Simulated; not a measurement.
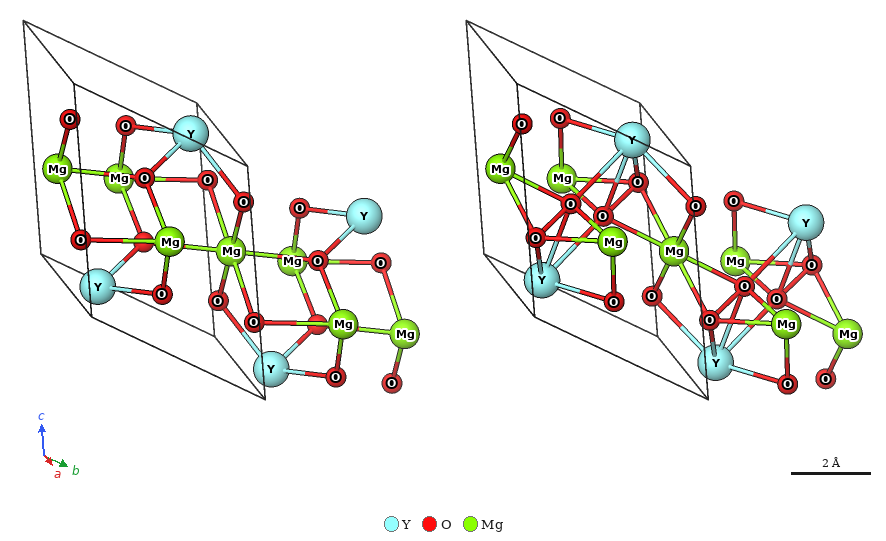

Two geometries of solid YMgO$_{4}$ (a generated structure, set up in Imma), drawn at one scale. One is the start of a relaxation, the other its converged end. A ball-and-stick model of the cell of the calculation, repeated 1 × 2 × 1 with one cell outlined, seen slightly off an axis.

These are results of an electronic-structure code, DFT, PAW plane waves, r2SCAN, not measurements. Settings: plane-wave cutoff 500 eV; k-point mesh 4 × 4 × 4; occupations fermi dirac; smearing width 0.1 eV; no spin polarisation; atoms relaxed in a fixed cell; at most 60 steps.

**Which of the two is the end point?**

The right one is the relaxed one. The start is a swapped structure. Over 9 geometry steps the energy falls by 5.009 eV per cell of the calculation. Largest force component: 3.8 eV/Å at the start, 0.0033 eV/Å at the end. The largest moves, 0.78 Å, are those of O atoms. Largest moves by element: O 0.78 Å, Y 0.26 Å. Mg stays in place. The cell doesn't change. Some distances before and after: O–O 2.748 → 1.504 Å, O–Y 3.382 → 2.480 Å, O–Y 1.977 → 2.608 Å, Mg–O 2.253 → 2.028 Å. New near contacts form: O–Y (3.38 → 2.48 Å). Among the angles between lasting bonds that change: O–Mg–O 104.8° → 136.5°, O–Y–O 114.2° → 134.9°, O–Y–O 171.2° → 152.0°. The space group stays Imma (No. 74). The run took of the order of 7 core-minutes on a shared host.
